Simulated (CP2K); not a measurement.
# B3LYP/6-31G(d) (spherical functions) run of C2H3Cl2F (1,1-dichloro-1-fluoroethane)

What is the vertical ionisation energy of C2H3Cl2F (1,1-dichloro-1-fluoroethane) at B3LYP/6-31G* (spherical functions)? 

The results are computed with CP2K 2026.2.

2 further runs of the same task are left out: 2 that didn't finish.

**1. The structure to begin with**

The species is C2H3Cl2F (8 atoms), meant as a singlet with charge 0. SMILES: `CC(F)(Cl)Cl`. The coordinates come from a PBE0-D4/def2-TZVP relaxation.

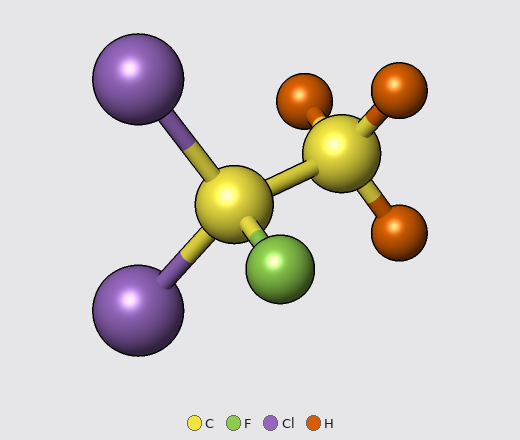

The structure, seen from a chosen angle (carbon yellow, fluorine green, chlorine purple, hydrogen orange).

**2. A single-point energy at B3LYP/6-31G(d) (spherical functions)**

molecule.xyz reads:

```xyz
8

C     -0.133500    -0.505900     0.646300
C      0.199400     0.391300    -0.511300
F      1.523600     0.643200    -0.537400
Cl    -0.232400    -0.372700    -2.055900
Cl    -0.641100     1.950200    -0.373000
H      0.163400    -0.011800     1.572000
H      0.414900    -1.442000     0.535900
H     -1.202100    -0.709300     0.667600
```

job.inp reads:

```
&GLOBAL
  PROJECT_NAME job
  RUN_TYPE ENERGY
  PRINT_LEVEL MEDIUM
&END

&FORCE_EVAL
  METHOD QUICKSTEP
  &DFT
    BASIS_SET_FILE_NAME ./6_31gs.basis
    POTENTIAL_FILE_NAME POTENTIAL
    &QS
      METHOD GAPW
      EPS_DEFAULT 1.0E-10
    &END
    # real-space grids
    &MGRID
      CUTOFF 280
      REL_CUTOFF 50
      NGRIDS 4
    &END
    &POISSON
      PERIODIC NONE
      POISSON_SOLVER MULTIPOLE
    &END
    &SCF
      SCF_GUESS ATOMIC
      EPS_SCF 1.0E-07
      MAX_SCF 100
      ADDED_MOS 3
      &DIAGONALIZATION
        ALGORITHM STANDARD
      &END
      &MIXING
        METHOD DIRECT_P_MIXING
        ALPHA 0.4
      &END
    &END
    &XC
      &XC_FUNCTIONAL
        &HYB_GGA_XC_B3LYP
        &END
      &END
      &HF
        FRACTION 0.2
        &SCREENING
          EPS_SCHWARZ 1.0E-10
        &END
        &MEMORY
          MAX_MEMORY 1050
        &END
      &END
    &END
    # extra output
    &PRINT
      &MOMENTS
        PERIODIC F
        REFERENCE COM
        MAX_MOMENT 1
      &END
      &MO ON
        ENERGIES T
        OCCUPATION_NUMBERS T
        NDIGITS 6
        &EACH
          QS_SCF 0
        &END
        ADD_LAST NUMERIC
      &END
      &LOWDIN ON
      &END
      &HIRSHFELD OFF
      &END
    &END
  &END
  # atoms, cell and kinds
  &SUBSYS
    # vacuum box
    &CELL
      ABC 9.7 10.4 10.6
      PERIODIC NONE
    &END
    &TOPOLOGY
      COORD_FILE_NAME molecule.xyz
      COORD_FILE_FORMAT XYZ
      &CENTER_COORDINATES
      &END
    &END
    &KIND C
      BASIS_SET 6-31Gs
      POTENTIAL ALL
      LEBEDEV_GRID 194
      RADIAL_GRID 100
    &END
    &KIND F
      BASIS_SET 6-31Gs
      POTENTIAL ALL
      LEBEDEV_GRID 194
      RADIAL_GRID 100
    &END
    &KIND Cl
      BASIS_SET 6-31Gs
      POTENTIAL ALL
      LEBEDEV_GRID 194
      RADIAL_GRID 100
    &END
    &KIND H
      BASIS_SET 6-31Gs
      POTENTIAL ALL
      LEBEDEV_GRID 194
      RADIAL_GRID 100
    &END
  &END
&END
```

The run is started by

```bash
$ OMP_NUM_THREADS=1 cp2k.psmp -i job.inp -o job.out
```

Log:

```text
CP2K| version string:                                       CP2K version 2026.2
[...]
 GLOBAL| Method name                                                        CP2K
[...]
 GLOBAL| Run type                                                         ENERGY
[...]
 DFT| Spin restricted Kohn-Sham (RKS) calculation                            RKS
 DFT| Multiplicity                                                             1
[...]
 DFT| Charge                                                                   0
[...]
 FUNCTIONAL| HYB_GGA_XC_B3LYP:
[...]
 QS| Method:                                                                GAPW
[...]
 QS| Density cutoff [a.u.]:                                                140.0
[...]
 QS| Relative density cutoff [a.u.]:                                        25.0
[...]
                             - Atoms:                                          8
[...]
                             - Spherical basis functions:                     84
[...]
 Number of electrons:                                                         58
[...]
     1 P_Mix/Diag. 0.40E+00    4.8     0.46586498     -1098.9921859403 -1.10E+03
[...]
    14 DIIS/Diag.  0.23E-06    1.2     0.00000008     -1098.2362726969 -2.27E-13
  *** SCF run converged in    14 steps ***
[...]
  Overlap energy of the core charge distribution:               0.00000280762942
  Self energy of the core charge distribution:               -564.70515759292732
  Core Hamiltonian energy:                                   -548.83596640186522
  Hartree energy:                                             137.33007526354695
  Exchange-correlation energy:                                -12.67749278789170
  Hartree-Fock Exchange energy:                               -15.32742058139596
[...]
                     Mulliken Population Analysis
 #  Atom  Element  Kind  Atomic population                           Net charge
       1     C        1          6.457463                             -0.457463
       2     C        1          5.838735                              0.161265
       3     F        2          9.268338                             -0.268338
       4     Cl       3         17.004177                             -0.004177
       5     Cl       3         17.004022                             -0.004022
       6     H        4          0.807974                              0.192026
       7     H        4          0.808246                              0.191754
       8     H        4          0.811046                              0.188954
 # Total charge                             58.000000                 -0.000000
[...]
  Dipole moment [Debye]
    X= -0.3483441E+00 Y= -0.1226784E+01 Z=  0.1609854E+01  Total=      2.0537704
 ENERGY| Total FORCE_EVAL ( QS ) energy [hartree]          -1098.236272696932019
[...]
```

Wall time 21 s (1 thread of Arm Neoverse V2, shared host); peak memory 0.61 GiB.

**3. The doublet cation at the same level**

molecule.xyz is that of step 2.

qs.inp reads:

```
&FORCE_EVAL
   METHOD Quickstep
   &DFT
      BASIS_SET_FILE_NAME ./6_31gs.basis
      POTENTIAL_FILE_NAME POTENTIAL
      CHARGE 1
      MULTIPLICITY 2
      SPIN_POLARIZED T
      &QS
         METHOD GAPW
         EPS_DEFAULT 1.0E-10
      &END QS
      &MGRID
         CUTOFF 280
         REL_CUTOFF 50
         NGRIDS 4
      &END MGRID
      &POISSON
         PERIODIC NONE
         POISSON_SOLVER MULTIPOLE
      &END POISSON
      &SCF
         SCF_GUESS ATOMIC
         EPS_SCF 1.0E-06
         MAX_SCF 40
         &OT
            MINIMIZER DIIS
            PRECONDITIONER FULL_ALL
         &END OT
         &OUTER_SCF
            EPS_SCF 1.0E-06
            MAX_SCF 8
         &END OUTER_SCF
      &END SCF
      &XC
         &XC_FUNCTIONAL
            &HYB_GGA_XC_B3LYP
            &END HYB_GGA_XC_B3LYP
         &END XC_FUNCTIONAL
         &HF
            FRACTION 0.2
            &SCREENING
               EPS_SCHWARZ 1.0E-10
            &END SCREENING
            &MEMORY
               MAX_MEMORY 1050
            &END MEMORY
         &END HF
      &END XC
      &PRINT
         &MOMENTS
            PERIODIC F
            REFERENCE COM
            MAX_MOMENT 1
         &END MOMENTS
         &MO_CUBES
            NLUMO 3
            NHOMO -1
            WRITE_CUBE F
         &END MO_CUBES
         &LOWDIN ON
         &END LOWDIN
         &HIRSHFELD OFF
         &END HIRSHFELD
      &END PRINT
   &END DFT
   &SUBSYS
      &CELL
         ABC 9.7 10.4 10.6
         PERIODIC NONE
      &END CELL
      &TOPOLOGY
         COORD_FILE_NAME molecule.xyz
         COORD_FILE_FORMAT XYZ
         &CENTER_COORDINATES
         &END CENTER_COORDINATES
      &END TOPOLOGY
      &KIND C
         BASIS_SET 6-31Gs
         POTENTIAL ALL
         LEBEDEV_GRID 194
         RADIAL_GRID 100
      &END KIND
      &KIND F
         BASIS_SET 6-31Gs
         POTENTIAL ALL
         LEBEDEV_GRID 194
         RADIAL_GRID 100
      &END KIND
      &KIND Cl
         BASIS_SET 6-31Gs
         POTENTIAL ALL
         LEBEDEV_GRID 194
         RADIAL_GRID 100
      &END KIND
      &KIND H
         BASIS_SET 6-31Gs
         POTENTIAL ALL
         LEBEDEV_GRID 194
         RADIAL_GRID 100
      &END KIND
   &END SUBSYS
&END FORCE_EVAL

&GLOBAL
   PROJECT qs
   RUN_TYPE ENERGY
   PRINT_LEVEL MEDIUM
&END GLOBAL
```

The run is started by

```bash
$ OMP_NUM_THREADS=1 cp2k.psmp -i qs.inp -o qs.out
```

Log (excerpt; [...] marks lines left out):

```text
CP2K| version string:                                       CP2K version 2026.2
[...]
 GLOBAL| Method name                                                        CP2K
[...]
 GLOBAL| Run type                                                         ENERGY
[...]
 DFT| Spin unrestricted (spin-polarized) Kohn-Sham calculation               UKS
 DFT| Multiplicity                                                             2
[...]
 DFT| Charge                                                                   1
[...]
 FUNCTIONAL| HYB_GGA_XC_B3LYP:
[...]
 QS| Method:                                                                GAPW
[...]
 QS| Density cutoff [a.u.]:                                                140.0
[...]
 QS| Relative density cutoff [a.u.]:                                        25.0
[...]
                             - Atoms:                                          8
[...]
                             - Spherical basis functions:                     84
[...]
 Number of electrons:                                                         29
[...]
     1 OT DIIS     0.15E+00    5.7     0.16873246     -1066.0263104367 -1.07E+03
[...]
    37 OT DIIS     0.15E+00    2.0     0.00000078     -1097.8284674446 -2.73E-09
  *** SCF run converged in    37 steps ***
[...]
  Overlap energy of the core charge distribution:               0.00000280762942
  Self energy of the core charge distribution:               -564.70515759292732
  Core Hamiltonian energy:                                   -549.20624131713555
  Hartree energy:                                             137.76921685311291
  Exchange-correlation energy:                                -12.38268273894602
  Hartree-Fock Exchange energy:                               -15.24755396956711
[...]
                     Mulliken Population Analysis
 #  Atom  Element  Kind  Atomic population (alpha,beta) Net charge  Spin moment
       1     C        1         3.246918     3.234542    -0.481460     0.012376
       2     C        1         2.940990     2.980408     0.078601    -0.039418
       3     F        2         4.606561     4.599831    -0.206392     0.006730
       4     Cl       3         8.536530     8.031790     0.431680     0.504740
[...]
  Dipole moment [Debye]
    X= -0.1605295E+01 Y= -0.9762569E+00 Z=  0.9588022E+00  Total=      2.1093484
[...]
 HOMO - LUMO gap [eV] :    1.734335
 ENERGY| Total FORCE_EVAL ( QS ) energy [hartree]          -1097.828467444579246
[...]
```

It took 2.7 min on 1 thread of Arm Neoverse V2, shared host; peak memory 0.75 GiB.

**4. Outcome**

At B3LYP/6-31G* (spherical functions):

| quantity | value |
| --- | --- |
| singlet C2H3Cl2F: total energy | -1098.23627 Eh |
| singlet C2H3Cl2F: dipole moment | 2.05 D |
| singlet C2H3Cl2F: HOMO energy | -8.46 eV |
| singlet C2H3Cl2F: LUMO energy | -0.30 eV |
| singlet C2H3Cl2F: HOMO–LUMO gap | 8.16 eV |
| doublet cation: total energy | -1097.82847 Eh |
| doublet cation: HOMO energy (highest over α and β) | -15.45 eV |
| doublet cation: LUMO energy (lowest over α and β) | -13.72 eV |
| doublet cation: ⟨S²⟩ | 0.754 |
| vertical ionisation energy (to the doublet cation) | 11.097 eV |

In words: Removing an electron at fixed nuclei costs 11.10 eV (256 kcal/mol). The negative HOMO energy of the first species, 8.46 eV, lies 2.64 eV below that difference.
